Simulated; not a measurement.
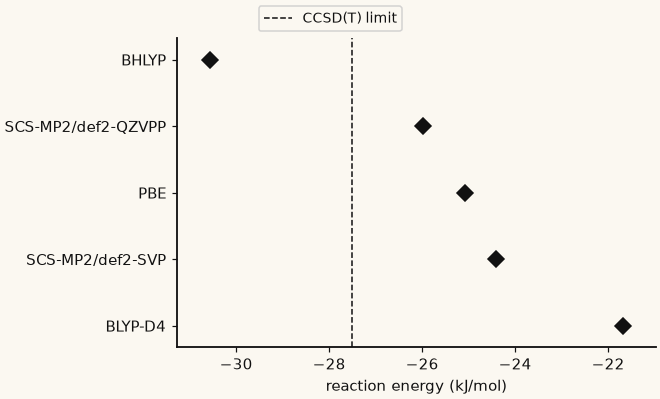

Electronic reaction energy of CH₆BFOSi (FCOB[SiH3]) + GaBH₄O (O[BH][GaH2]) → GaBSiH₆ ([SiH3][BH][GaH2]) + CH₄BFO₂ (OBOCF) (SMILES in brackets) at several levels (functionals in def2-TZVPP unless a basis is named), isolated molecules at PBE0-D4 triple-zeta geometries, minima by their frequencies, no zero-point or thermal terms. The line is frozen-core CCSD(T) at the basis limit (MP2 extrapolated from triple and quadruple zeta, plus CCSD(T) less MP2 in a smaller set). No dispersion term is added to BHLYP and PBE. The distance of SCS-MP2/def2-QZVPP and SCS-MP2/def2-SVP to the limit includes basis error.

> What do zero-point energy and temperature add?

Zero-point change −1.0 kJ/mol; at 298.15 K and 1 bar the CCSD(T) limit plus thermal terms gives an enthalpy of reaction of −28.3 and a free energy of −28.8 kJ/mol (harmonic PBE0-D4 modes, ideal gas).

> What range do the values span, the line included?

From −30.6 kJ/mol (BHLYP) to −21.7 kJ/mol (BLYP-D4).

Known limits of this run: no scalar relativity up to krypton; outer-core shells are correlated without core-valence functions, which makes the correlated values less sure; one conformer of each flexible molecule.
